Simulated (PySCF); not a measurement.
# C₆H₁₀AsO radical: open-shell or spin-flip excitations

Wanted: open-shell or spin-flip excitations for C₆H₁₀AsO radical (`CC(=O)[C@@H]1CCC[As]1`).

Computed with PySCF 2.14.0 and routines of our own; the level stands in each step. Atoms count from 0.

## 1. The starting structure

18 atoms, charge 0, multiplicity 2; geometry from: GFN2-xTB.

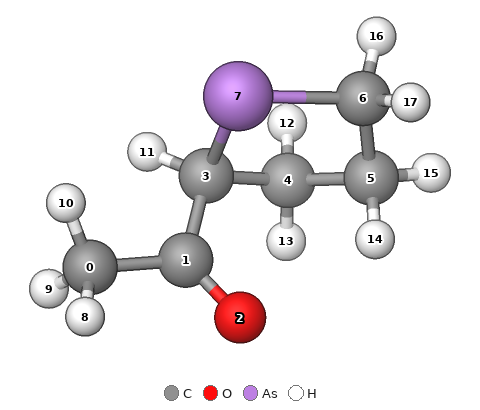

The starting geometry (carbon grey, oxygen red, arsenic purple, hydrogen white).

## 2. Open-shell or spin-flip excitations: unrestricted TDA M06-2X/def2-SVP

What the job is given:

```
{"job": {"kind": "uabs", "xc": "M06-2X", "basis": "def2-SVP", "nstates": 10, "tda": true}, "charge": 0, "multiplicity": 2}
C      2.744846     0.132754     0.130645
C      1.401939     0.287036    -0.549491
O      1.201739     1.135796    -1.391205
C      0.355182    -0.663441    -0.067469
C     -0.796829    -0.889390    -1.038362
C     -1.709754     0.330064    -1.005456
C     -2.048094     0.618930     0.450676
As    -0.378775     0.374398     1.493465
H      3.335012     1.036600     0.002916
H      3.275865    -0.698288    -0.332468
H      2.616130    -0.085772     1.191412
H      0.818697    -1.598710     0.255928
H     -1.357211    -1.776784    -0.727244
H     -0.416609    -1.057392    -2.048335
H     -1.176629     1.176879    -1.438444
H     -2.612456     0.158144    -1.596230
H     -2.796593    -0.094030     0.813708
H     -2.465219     1.619524     0.579538
```

Method: unrestricted TDA M06-2X/def2-SVP, vertical, gas phase, core orbitals frozen in the response.

The run is started by

```
$ OMP_NUM_THREADS=1 python excited_run.py task.json out
```

One launch serves the whole session: the jobs run in the order shown.

Output:

```text
coarse grid: 68312 points
cycle   1  E = -2544.9643934424  dE =  6.247e-01  |g| = 5.466e-01  |ddm| = 3.205e+00
cycle   2  E = -2544.7759558300  dE =  1.884e-01  |g| = 9.214e-01  |ddm| = 2.139e+00
cycle   3  E = -2545.1043783856  dE = -3.284e-01  |g| = 5.372e-02  |ddm| = 1.496e+00
cycle   4  E = -2545.1059555126  dE = -1.577e-03  |g| = 3.563e-02  |ddm| = 1.069e-01
cycle   5  E = -2545.1066706756  dE = -7.152e-04  |g| = 8.374e-03  |ddm| = 5.201e-02
cycle   6  E = -2545.1067248328  dE = -5.416e-05  |g| = 4.061e-03  |ddm| = 2.112e-02
cycle   7  E = -2545.1067384205  dE = -1.359e-05  |g| = 1.153e-03  |ddm| = 9.494e-03
cycle   8  E = -2545.1067405962  dE = -2.176e-06  |g| = 3.534e-04  |ddm| = 4.207e-03
final grid: 145256 points
cycle   9  E = -2545.1060561157  dE = -6.046e-06  |g| = 1.345e-03  |ddm| = 1.127e-02
cycle  10  E = -2545.1060563787  dE = -2.630e-07  |g| = 1.327e-03  |ddm| = 3.126e-03
cycle  11  E = -2545.1060573097  dE = -9.310e-07  |g| = 1.558e-04  |ddm| = 1.497e-03
cycle  12  E = -2545.1060573430  dE = -3.327e-08  |g| = 9.942e-05  |ddm| = 3.972e-04
cycle  13  E = -2545.1060573614  dE = -1.843e-08  |g| = 3.593e-05  |ddm| = 3.200e-04
cycle  14  E = -2545.1060573662  dE = -4.824e-09  |g| = 1.806e-05  |ddm| = 2.032e-04
cycle  15  E = -2545.1060573669  dE = -6.676e-10  |g| = 1.016e-05  |ddm| = 8.027e-05
converged SCF energy = -2545.1060573669

Static polarisability (au): isotropic 88.040, principal 74.466 89.015 100.640

<S^2> of the reference = 0.7566 (exact 0.7500)

Excitations
state   eV       nm        f      <S^2>   main configurations
  1   2.9462    420.8   0.00592   0.778   Hb->Lb 0.73, H-1b->Lb 0.23
  2   3.5616    348.1   0.00143   1.838   H-1b->Lb 0.39, H-1b->L+1b 0.14, Hb->L+1b 0.13, Hb->Lb 0.09
  3   4.0560    305.7   0.00679   1.049   Ha->La 0.48, H-1a->La 0.16
  4   4.3691    283.8   0.00002   0.894   H-1a->La 0.26, H-2b->Lb 0.25, Ha->L+1a 0.18
  5   4.5440    272.9   0.00008   1.024   H-2b->Lb 0.48, Ha->La 0.26
  6   5.1987    238.5   0.00037   1.103   Hb->L+1b 0.29, H-1b->Lb 0.24, H-1b->L+1b 0.12, H-2b->Lb 0.10
  7   5.3594    231.3   0.00686   1.054   Ha->L+1a 0.61, Ha->La 0.09
  8   5.5383    223.9   0.00201   2.502   H-2a->La 0.18, H-1b->L+1b 0.16, Hb->L+1b 0.14, H-1a->La 0.13
  9   6.0413    205.2   0.00017   2.264   H-2b->L+1b 0.12, H-3a->La 0.12
 10   6.4367    192.6   0.00761   1.020   Ha->L+2a 0.54, Ha->L+3a 0.10
```

Run time: 3.5 min. Hardware: 1 thread of Arm Neoverse N1, shared host; peak memory 0.89 GiB.

Key values:

| quantity | value |
| --- | --- |
| ⟨S²⟩ | 0.757 |

Löwdin spin populations:

C0 0.00; C1 0.01; O2 0.03; C3 -0.01; C4 0.00; C5 0.00; C6 -0.02; As7 0.95; H8 0.00; H9 0.00; H10 0.00; H11 0.01; H12 0.00; H13 0.00; H14 0.00; H15 0.00; H16 0.02; H17 0.01

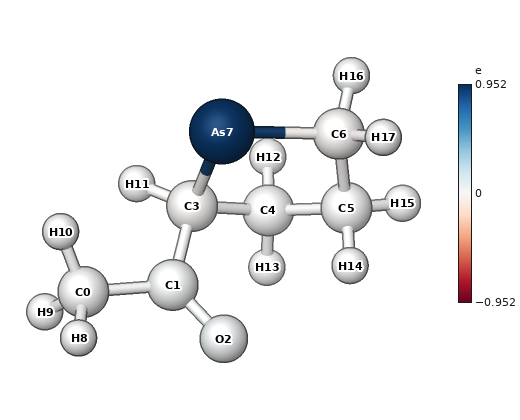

Löwdin spin populations, as colours on the atoms.

The fields below are evaluated on a grid from the run's orbitals.

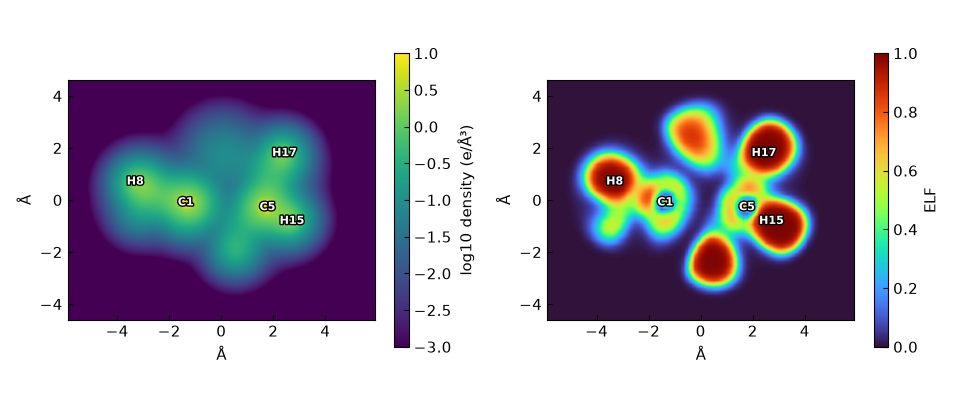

Density (left) and ELF (right) in a plane through or near 5 of the atoms.

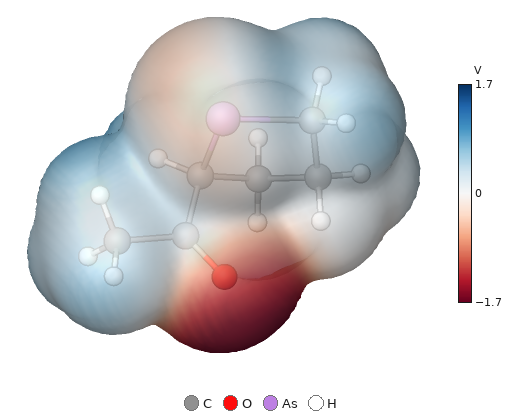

The potential that a unit positive charge feels on the 0.002 e/bohr³ surface, from -1.70 V near O2 to 0.94 V near H11.

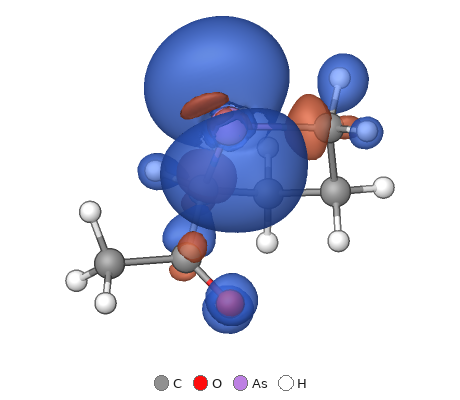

Spin density at ±0.01 e/Å³ (alpha excess blue, beta excess red).

## 3. Open-shell or spin-flip excitations: unrestricted TDA BHandHLYP/def2-SVP

The job, as its differences from that of step 2:

```diff
@@ -1,2 +1,2 @@
-{"job": {"kind": "uabs", "xc": "M06-2X", "basis": "def2-SVP", "nstates": 10, "tda": true}, "charge": 0, "multiplicity": 2}
+{"job": {"kind": "uabs", "xc": "BHandHLYP", "basis": "def2-SVP", "nstates": 25, "tda": true, "grid": 4}, "charge": 0, "multiplicity": 2}
 C      2.744846     0.132754     0.130645
```

Level: unrestricted TDA BHandHLYP/def2-SVP, vertical, gas phase, core orbitals frozen in the response.

Output:

```text
coarse grid: 68312 points
cycle   1  E = -2544.8836433179  dE =  5.088e-01  |g| = 5.582e-01  |ddm| = 3.173e+00
cycle   2  E = -2544.7252389522  dE =  1.584e-01  |g| = 8.773e-01  |ddm| = 1.957e+00
cycle   3  E = -2545.0256794863  dE = -3.004e-01  |g| = 5.926e-02  |ddm| = 1.386e+00
cycle   4  E = -2545.0273601234  dE = -1.681e-03  |g| = 3.667e-02  |ddm| = 1.052e-01
cycle   5  E = -2545.0280946016  dE = -7.345e-04  |g| = 6.984e-03  |ddm| = 5.099e-02
cycle   6  E = -2545.0281367833  dE = -4.218e-05  |g| = 3.389e-03  |ddm| = 1.691e-02
cycle   7  E = -2545.0281482874  dE = -1.150e-05  |g| = 1.172e-03  |ddm| = 8.316e-03
cycle   8  E = -2545.0281509589  dE = -2.672e-06  |g| = 5.251e-04  |ddm| = 3.877e-03
final grid: 387176 points
cycle   9  E = -2545.0281613298  dE = -7.268e-07  |g| = 3.902e-04  |ddm| = 1.757e-03
cycle  10  E = -2545.0281616937  dE = -3.639e-07  |g| = 3.229e-04  |ddm| = 9.560e-04
cycle  11  E = -2545.0281618515  dE = -1.578e-07  |g| = 2.553e-04  |ddm| = 5.648e-04
cycle  12  E = -2545.0281621317  dE = -2.801e-07  |g| = 1.225e-04  |ddm| = 1.471e-03
cycle  13  E = -2545.0281621567  dE = -2.502e-08  |g| = 3.574e-05  |ddm| = 4.086e-04
cycle  14  E = -2545.0281621604  dE = -3.756e-09  |g| = 2.159e-05  |ddm| = 1.321e-04
cycle  15  E = -2545.0281621619  dE = -1.512e-09  |g| = 8.854e-06  |ddm| = 1.109e-04
cycle  16  E = -2545.0281621621  dE = -1.710e-10  |g| = 4.368e-06  |ddm| = 3.620e-05
converged SCF energy = -2545.0281621621

Static polarisability (au): isotropic 86.170, principal 72.931 87.307 98.271

<S^2> of the reference = 0.7559 (exact 0.7500)

Excitations
state   eV       nm        f      <S^2>   main configurations
  1   3.0069    412.3   0.00483   0.772   Hb->Lb 0.78, H-1b->Lb 0.19
  2   3.7272    332.6   0.00228   1.592   H-1b->Lb 0.50, H-1b->L+1b 0.12, Hb->Lb 0.10, Hb->L+1b 0.09
  3   4.3456    285.3   0.00656   1.104   Ha->La 0.41, H-2b->Lb 0.25
  4   4.6047    269.3   0.00104   0.905   H-2b->Lb 0.57, Ha->La 0.14, H-1a->La 0.10
  5   4.7835    259.2   0.00011   1.281   H-1a->La 0.24, Ha->La 0.24, Ha->L+1a 0.18, H-2a->La 0.12
  6   5.3638    231.1   0.00001   1.193   Hb->L+1b 0.33, H-1b->Lb 0.16, H-1b->L+1b 0.15
  7   5.5388    223.8   0.00290   1.561   Ha->L+1a 0.38, H-1b->L+1b 0.11
  8   5.7330    216.3   0.00401   2.156   Ha->L+1a 0.19, H-1a->La 0.17, H-1b->L+1b 0.10, Hb->L+1b 0.10
  9   6.0035    206.5   0.00190   1.956   Ha->L+1a 0.10
 10   6.6374    186.8   0.00623   0.906   Ha->L+2a 0.50, Ha->L+3a 0.11
 11   6.7715    183.1   0.01011   0.798   H-3b->Lb 0.78
 12   6.8433    181.2   0.00055   1.943   H-4b->Lb 0.38
 13   6.9492    178.4   0.00336   1.415   H-4b->Lb 0.38, H-6b->Lb 0.15
 14   7.0530    175.8   0.08499   0.795   H-5b->Lb 0.49, H-2a->La 0.13, Hb->L+1b 0.12
 15   7.0904    174.9   0.08619   0.802   H-5b->Lb 0.37, H-2a->La 0.15, H-1b->L+1b 0.14, Hb->L+1b 0.10
 16   7.2618    170.7   0.00074   2.700   Hb->L+2b 0.23, H-2a->La 0.15, H-1a->L+1a 0.15, H-1b->L+1b 0.11
 17   7.5107    165.1   0.00265   0.841   Ha->L+3a 0.38, Ha->L+4a 0.24, Ha->L+2a 0.21
 18   7.5904    163.3   0.00677   1.398   H-6b->Lb 0.49, H-2b->L+1b 0.08
 19   7.6796    161.4   0.05115   0.886   H-1a->L+1a 0.51, Hb->L+2b 0.29
 20   7.8642    157.7   0.00891   2.503   H-2a->L+1a 0.24, H-1b->L+2b 0.12, Hb->L+2b 0.11
 21   7.9088    156.8   0.02498   1.105   H-1b->L+2b 0.27, H-2a->L+1a 0.20, H-3a->La 0.12
 22   8.0018    154.9   0.01764   1.913   H-1b->L+2b 0.19, H-1a->L+2a 0.08
 23   8.0781    153.5   0.00501   1.331   H-7b->Lb 0.60
 24   8.1762    151.6   0.08585   0.885   Hb->L+3b 0.29, H-2b->L+1b 0.23, H-3a->La 0.18, H-1a->L+2a 0.09
 25   8.2055    151.1   0.00264   1.480   Ha->L+5a 0.42, H-1a->L+2a 0.10, Hb->L+3b 0.09, Ha->L+4a 0.08
```

Wall time 3.3 min (1 thread of Arm Neoverse N1, shared host); peak memory 0.78 GiB.

From this job:

| quantity | value |
| --- | --- |
| ⟨S²⟩ | 0.756 |

## 4. Outcome

| quantity | value |
| --- | --- |
| lowest and brightest state of nearly pure spin, of 10 (step 2, unrestricted TDA M06-2X/def2-SVP) | 2.95 eV; 2.95 eV, f = 0.006 |
| potential on the surface of density 0.002 e/bohr³, 1st and 99th percentile | -1.70 V and 0.94 V |
| lowest and brightest state of nearly pure spin, of 25 (step 3, unrestricted TDA BHandHLYP/def2-SVP) | 3.01 eV; 7.09 eV, f = 0.086 |

What this shows: States whose ⟨S²⟩ lies well above the reference's are mixtures of spin states, an artefact of the unrestricted response, and are left out of the summary. The lowest state of nearly pure spin runs from 2.95 to 3.01 eV over the runs.
